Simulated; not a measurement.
# Layer-resolved density of states of Te/Al(111)

The density of states of Te/Al(111), projected onto the atoms of each layer (RPBE, 6 × 6 k-points in the plane). Symbols along the top name the layers, the dashed line is the Fermi level. The brightest or darkest 1 % of values share one colour.

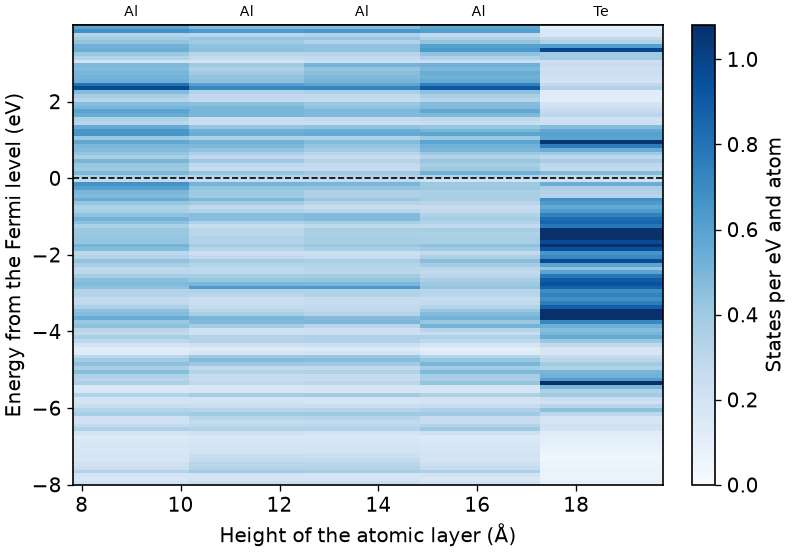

Within 1 eV of the Fermi level the Te layer at 18.5 Å has the most states, 0.49 per eV and atom, and the Al layer at 13.7 Å the fewest, 0.36. There is one Te atom to 14.2 Å² of surface. Te sits on the upper face alone, in fcc hollows; whether it would rather sit elsewhere isn't told here. The lower face is bare. Spin–orbit coupling is left out.

Values given without a source come from calculations.

Cost of the run (relaxation of atoms and DOS, RPBE, Al8Te, 18 atoms, k-mesh 6×6×1, cutoff 420 eV): 87 s of wall time on 4 threads of Arm Neoverse V2, shared host.
